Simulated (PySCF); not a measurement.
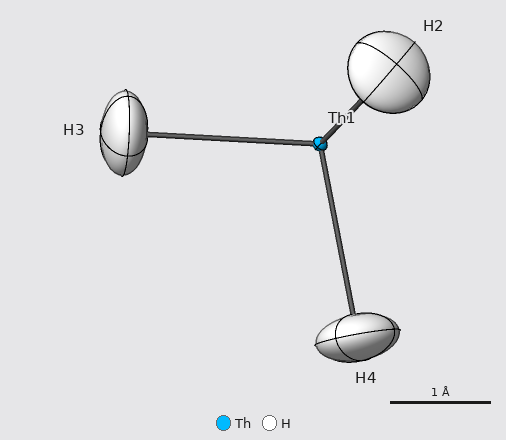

Displacement ellipsoids at the 50 % level, enlarged 1.5 times, from the internal vibrations of the free molecule (harmonic, no overall translation or rotation; no half-axis is drawn under 0.075 Å). State: charge +1, singlet. Vibrations computed with RKS-based PBE0, Th Stuttgart RSC 1997 with ECP60, H def2-TZVP; scalar-relativistic core potentials; density fitting (PySCF 2.14.0). Temperature: 600 K.

Which atom moves most?

Answer. H2, H3, H4, with U_eq = 0.0270 Å².

Does H2 move more along its bond or across it?

Answer. Across it: the root-mean-square amplitude is 0.101 Å along the bond and up to 0.191 Å across, since bending and torsion are softer than stretching.

List U_eq and the three principal root-mean-square amplitudes for each kind of atom.

| atom | U_eq (Å²) | rms amplitudes (Å) |
| --- | --- | --- |
| Th1 | < 0.00001 | 0.001, 0.001, 0.002 |
| H2, H3, H4 | 0.0270 | 0.101, 0.185, 0.191 |

The search tried a few shapes and spins; others may lie lower.

The PySCF run behind this (4 atoms in its input) took 15 s of wall time on 4 threads (processor not recorded).
